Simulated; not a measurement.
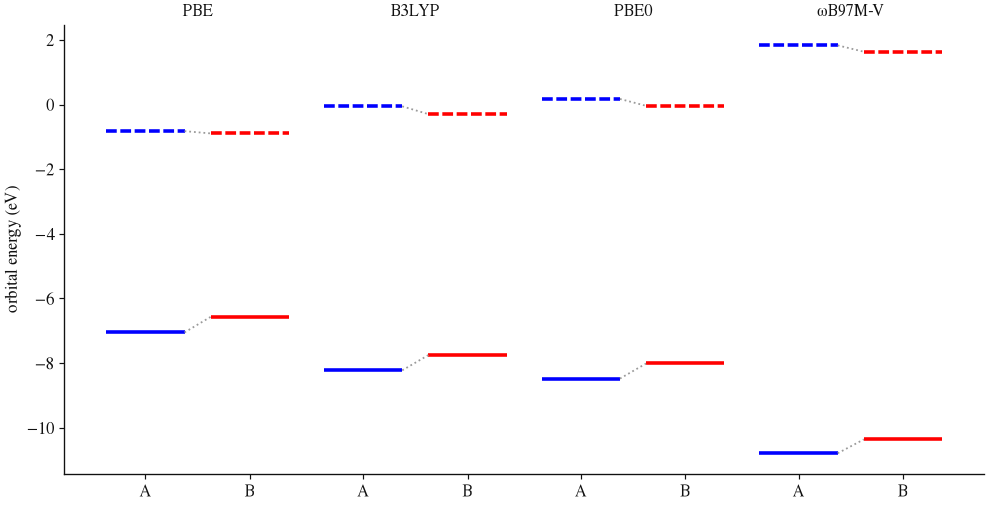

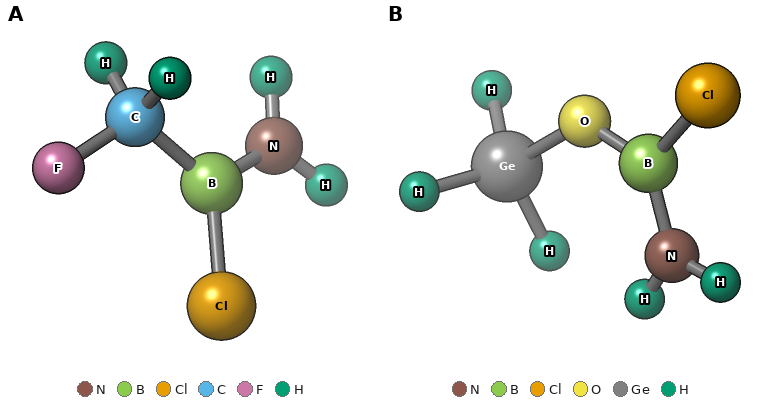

One change: A, CH₄BClFN (SMILES NB(Cl)CF), becomes B, BGeNH₅OCl (SMILES NB(Cl)[O][GeH3]). CH₂F (bound through C) on B is replaced by GeH₃O (bound through O). HOMO (solid) and LUMO (dashed) computed in def2-TZVPP at PBE0-D4/def2-TZVP geometries, both minima by their frequencies, gas phase. Empty levels above zero depend strongly on the basis.

Question: What does the change do to HOMO and LUMO?

Answer: PBE: the HOMO rises by 0.48 eV, the LUMO falls by 0.07 eV, and the separation goes from 6.23 to 5.67 eV. B3LYP: the HOMO rises by 0.47 eV, the LUMO falls by 0.24 eV, and the separation goes from 8.17 to 7.45 eV. PBE0: the HOMO rises by 0.47 eV, the LUMO falls by 0.21 eV, and the separation goes from 8.65 to 7.97 eV. ωB97M-V: the HOMO rises by 0.43 eV, the LUMO falls by 0.20 eV, and the separation goes from 12.62 to 11.99 eV.

Question: Do the functionals agree on the effect?

Answer: They agree on the direction for both levels; the HOMO shift lies between 0.43 and 0.48 eV and the LUMO shift between −0.24 and −0.07 eV, while the separations themselves differ by up to 6.4 eV between functionals.

Caveats: one conformer of each flexible molecule.
